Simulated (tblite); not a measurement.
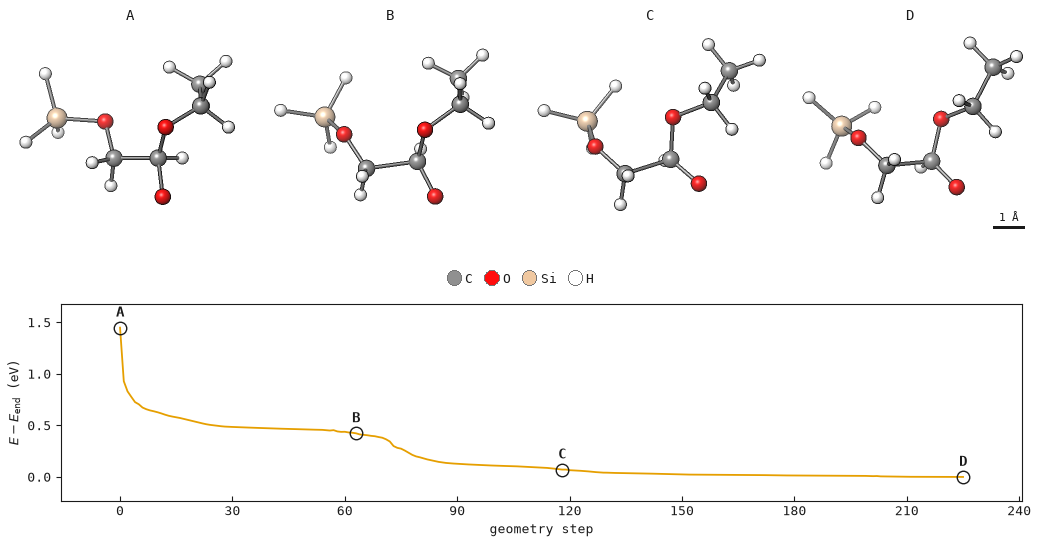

Frames of a relaxation of C4H11O3Si (multiplicity 2), marked on the history of the run. A ball-and-stick model, seen at a tilt.

These are results of GFN2-xTB geometry optimisation, gas phase in tblite, not measurements. 

Question: What happens along the run?

Answer: An H atom moves most after the best rigid fit: 2.05 Å. By element the largest moves are H 2.05 Å, O 1.68 Å, C 0.80 Å, Si 0.30 Å. Among the contacts that change: C–O 1.426 → 1.264 Å, C–C 1.531 → 1.651 Å, O–Si 1.694 → 1.632 Å, C–H 1.138 → 1.087 Å. Among the angles between lasting bonds that change: C–O–Si 115.3° → 132.3°, O–Si–H 113.2° → 97.8°, C–C–H 114.2° → 99.5°. Among other motions, groups turn about O–Si by about 145°, C–O by about 135°, C–O by about 130°. After 225 geometry steps the energy has fallen by 1.449 eV. Cost: 1.5 s on 1 thread of Arm Neoverse V2 (shared host). From step 0 to 63: an H atom moves most (1.34 Å), energy −1.026 eV. From step 63 to 118: an O atom moves most (1.07 Å), energy −0.352 eV. From step 118 to 225: an H atom moves most (1.05 Å), energy −0.071 eV.
